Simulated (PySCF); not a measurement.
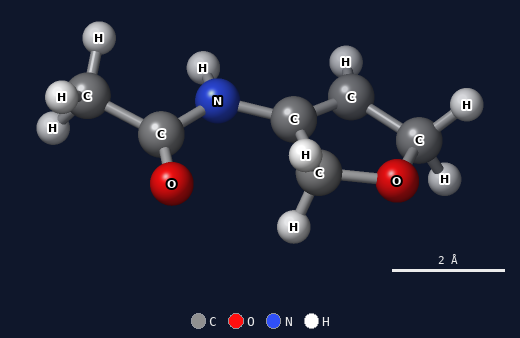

**Figure 1.** The structure as given in the input (ball-and-stick view, seen at a tilt).

NMR shielding calculation of C6H9NO2

System: C6H9NO2, SMILES CC(=O)NC1=CCOC1.
Method: GIAO PBE0/pcSseg-1 NMR shielding, non-relativistic, gas phase (PySCF 2.14.0).

The geometry comes from this level: GFN2-xTB, MD frame at 425 fs, 200 K. It belongs to a series of runs on one base structure; here: MD frame at 425 fs, 200 K. Figures and captions count atoms from 1; the log counts them from 0 in places.

Input file:
```
{"job": {"kind": "nmr", "xc": "PBE0", "basis": "pcSseg-1", "pop": false}, "charge": 0, "multiplicity": 1}
C     -2.922500    -0.671300     0.112600
C     -1.465700    -1.112600     0.154100
O     -1.034300    -2.160300     0.584800
N     -0.669000    -0.076700    -0.310400
C      0.736600    -0.112000    -0.317900
C      1.589000     0.761300    -0.892600
C      2.975600     0.155900    -0.716400
O      2.836800    -1.000200     0.092500
C      1.456400    -1.248500     0.310000
H     -2.960300     0.422100     0.199900
H     -3.285700    -1.153500     1.026100
H     -3.453600    -1.073800    -0.773000
H     -1.103400     0.683400    -0.826600
H      1.300100     1.623800    -1.497800
H      3.691600     0.824300    -0.213400
H      3.505200    -0.092000    -1.689600
H      1.205300    -2.151200    -0.249400
H      1.236500    -1.388000     1.366600
```

The first line tells a small driver script what to run in PySCF; the rest is the geometry in Å.

Machine: 1 CPU thread, shared host.

Launched with:
```bash
OMP_NUM_THREADS=1 python <driver script> task.json out
```

The program's output:
```
coarse grid: 15336 points
cycle   1  E = -438.4222668112  dE =  1.546e+00  |g| = 9.691e-01  |ddm| = 3.856e+00
cycle   2  E = -437.8699724443  dE =  5.523e-01  |g| = 1.943e+00  |ddm| = 2.601e+00
cycle   3  E = -438.5949177055  dE = -7.249e-01  |g| = 2.533e-01  |ddm| = 1.964e+00
cycle   4  E = -438.6064093846  dE = -1.149e-02  |g| = 1.039e-01  |ddm| = 2.574e-01
cycle   5  E = -438.6082016956  dE = -1.792e-03  |g| = 2.556e-02  |ddm| = 7.698e-02
cycle   6  E = -438.6083358382  dE = -1.341e-04  |g| = 5.763e-03  |ddm| = 2.344e-02
cycle   7  E = -438.6083418091  dE = -5.971e-06  |g| = 1.668e-03  |ddm| = 5.146e-03
final grid: 149008 points
cycle   8  E = -438.6813837488  dE = -1.598e-05  |g| = 1.611e-02  |ddm| = 3.168e-02
cycle   9  E = -438.6812731646  dE =  1.106e-04  |g| = 2.915e-02  |ddm| = 3.119e-02
cycle  10  E = -438.6814311767  dE = -1.580e-04  |g| = 3.347e-03  |ddm| = 2.208e-02
cycle  11  E = -438.6814332923  dE = -2.116e-06  |g| = 4.315e-04  |ddm| = 2.494e-03
cycle  12  E = -438.6814333239  dE = -3.164e-08  |g| = 1.502e-04  |ddm| = 4.690e-04
cycle  13  E = -438.6814333285  dE = -4.617e-09  |g| = 2.462e-05  |ddm| = 1.358e-04
cycle  14  E = -438.6814333286  dE = -1.071e-10  |g| = 1.074e-05  |ddm| = 2.840e-05
```

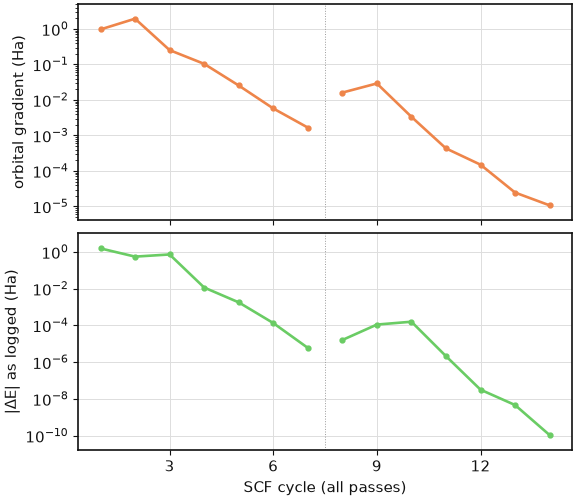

**Figure 2.** Convergence of the self-consistent field: orbital gradient and size of the energy change against the SCF cycle. The dotted line marks the change from a coarse to the final integration grid. The first 7 cycles use a coarse grid, the final grid takes over at cycle 8, and the field converges after 14 cycles in all.

```
converged SCF energy = -438.6814333286

GIAO shielding tensors (ppm)
atom      isotropic    diamagn.    paramagn.     s11        s22        s33       span
  0 C      157.162     253.494     -96.332    133.528    150.107    187.850     54.322
  1 C       16.034     248.932    -232.897    -78.463     36.194     90.373    168.836
  2 O     -104.955     403.272    -508.227   -429.980   -219.632    334.748    764.728
  3 N       98.160     335.388    -237.228    -11.263    131.431    174.312    185.574
  4 C       34.635     256.353    -221.717    -70.666     60.356    114.216    184.882
  5 C       81.080     254.875    -173.795     -1.980    109.440    135.778    137.758
  6 C      106.826     241.095    -134.269     71.079     95.830    153.568     82.489
  7 O      311.489     397.446     -85.957    222.850    319.945    391.673    168.823
  8 C      108.532     244.477    -135.945     72.932     97.857    154.807     81.875
  9 H       29.604      30.771      -1.166     25.496     30.376     32.941      7.446
 10 H       29.331      27.337       1.994     25.772     28.293     33.928      8.156
 11 H       28.758      27.099       1.659     26.165     26.593     33.514      7.349
 12 H       24.867      38.344     -13.477     19.533     25.472     29.595     10.063
 13 H       26.276      32.617      -6.341     24.542     24.685     29.603      5.061
 14 H       26.492      26.910      -0.419     22.567     24.945     31.963      9.396
 15 H       26.202      25.951       0.250     22.366     24.586     31.653      9.287
 16 H       25.831      30.302      -4.471     19.772     26.411     31.309     11.538
 17 H       26.418      30.411      -3.993     21.239     27.258     30.757      9.518
```

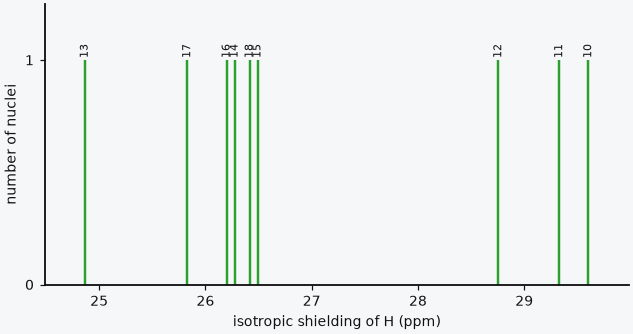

**Figure 3.** Isotropic shieldings of the hydrogen nuclei in this fixed geometry, labelled by atom number; shielding grows to the right, so chemical shift grows to the left. The least shielded is H13 (24.9 ppm), the most shielded H10 (29.6 ppm).

Key numbers:

| quantity | value |
| --- | --- |
| outcome | converged |
| total energy | −438.681433 hartree |
| HOMO | −6.20 eV |
| LUMO | −0.33 eV |
| dipole moment | 4.93 D |
| isotropic shielding, C | 16.0 to 157.2 ppm |
| isotropic shielding, O | −105.0 to 311.5 ppm |
| isotropic shielding, N | 98.2 ppm |
| isotropic shielding, H | 24.9 to 29.6 ppm |
| wall time | 28 s |
| peak memory | 0.91 GiB |

Hardware: one thread of Intel Xeon Platinum 8488C. The machine was shared with other jobs.
